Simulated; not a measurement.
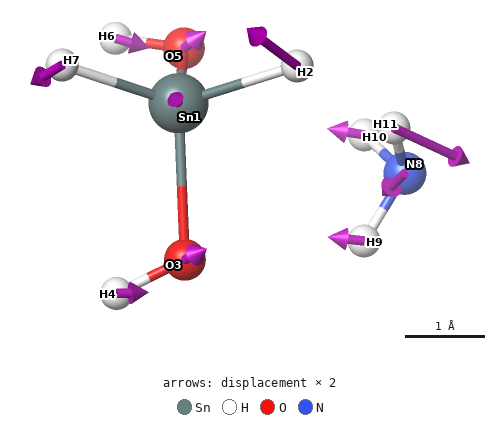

This is a relaxation of SnNH7O2. The starting structure is drawn; purple arrows show the displacements, magnified 2 times. The two geometries are superimposed by the best rigid fit.

A ball-and-stick model, seen at a tilt.

The run was meant to prepare an end point of a later path (reaction) calculation, from a guessed geometry; whether the relaxed structure still is that end point isn't judged here.

Computed with an electronic-structure code, RKS B3LYP-D4/def2-SVP. Settings: no spin polarisation; force threshold 0.03 eV/Å; at most 50 steps.

Atoms of which element are displaced furthest, and by how much?

Hydrogen: up to 0.63 Å, against 0.30 Å for nitrogen.

Describe the change and its energy.

After 8 geometry steps the energy has fallen by 16.5 kJ/mol. The largest force component goes from 0.78 to 0.0094 eV/Å. The atom that moves furthest after the best rigid fit is H11 (0.63 Å). Largest moves by element: H 0.63 Å, N 0.30 Å, O 0.22 Å, Sn 0.12 Å. Among the contacts that change: Sn1–H2 1.730 → 1.700 Å, N8–H11 1.039 → 1.020 Å, Sn1–O3 1.996 → 2.002 Å. Among the angles between lasting bonds that change: H9–N8–H11 104.9° → 107.4°.

Timing: the B3LYP-D4/def2-SVP relaxation behind this (11 atoms in its input) took 27 s on 2 threads of Arm Neoverse V2, with a peak memory of 0.23 GiB. Launch command: `dft run input.yaml --threads 2 --pin off --max-ram 3072MiB --backend cpu --events-out ev --progress --plain --runs-dir out`. The host was shared, so the time is rough. The program was a development build.
